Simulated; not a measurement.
## Group exchange: C5H12 + C2H8N2 → C4H11N + C3H9N

Species: C5H12 (pentane) `CCCCC`, singlet; C2H8N2 (ethylhydrazine) `CCNN`, singlet; C4H11N (butylamine) `CCCCN`, singlet; C3H9N `CCNC`, singlet. The partners trade CH3 for NH2: C–CH3 and N–NH2 bonds give way to C–NH2 and N–CH3.

Shapes, held fixed at every level: PBE0-D4/def2-TZVP. Flexible molecules stand in one conformer, not always the lowest. Programs: an electronic-structure code. Electronic energies: no zero-point or thermal term.

```csv
level,kind,ΔE (kJ/mol),less CCSD(T)/CBS estimate
HF/def2-TZVPP,Hartree–Fock,-64.8,-4.9
r2SCAN-D4/def2-TZVPP,meta-GGA,-57.2,+2.7
wB97M-V/def2-TZVPP,range-separated hybrid,-57.8,+2.1
B2PLYP/def2-TZVPP,double hybrid,-59.8,+0.1
MP2/def2-TZVPP,perturbation theory,-64.0,-4.1
CCSD(T)/def2-TZVPP,coupled cluster or CI,-60.5,-0.6
CCSD(T)/CBS estimate,coupled cluster or CI,-59.9,0.0
```

The highest level, CCSD(T)/CBS estimate, gives ΔE = -59.9 kJ/mol; the levels span -64.8 to -57.2. The column of differences is taken from that level and isn't an error. No measured value is set beside it here. The CBS estimate extrapolates MP2 from def2-TZVPP and def2-QZVPP and adds CCSD(T) − MP2 in the triple-zeta set, cores frozen.

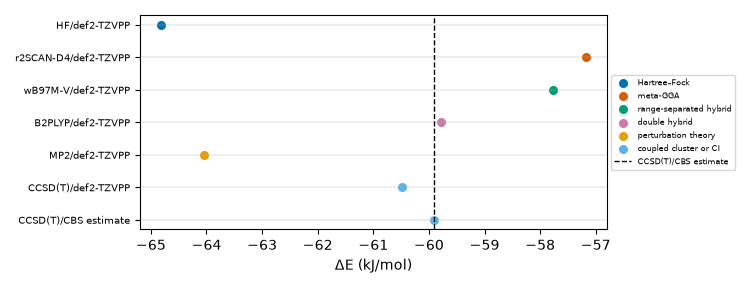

The values of the table, level by level.

Run times: 17 of the runs behind this (inputs of 12 to 17 atoms) took 2.2 s to 4.1 min of wall time each (median 8.5 s), on 2 to 4 threads of AMD EPYC 7R13 or Intel Xeon 6975P-C (where recorded), plus one NVIDIA H100 GPU for 4 of the runs. Some hosts and some GPUs were shared with other jobs. The program was a development build.
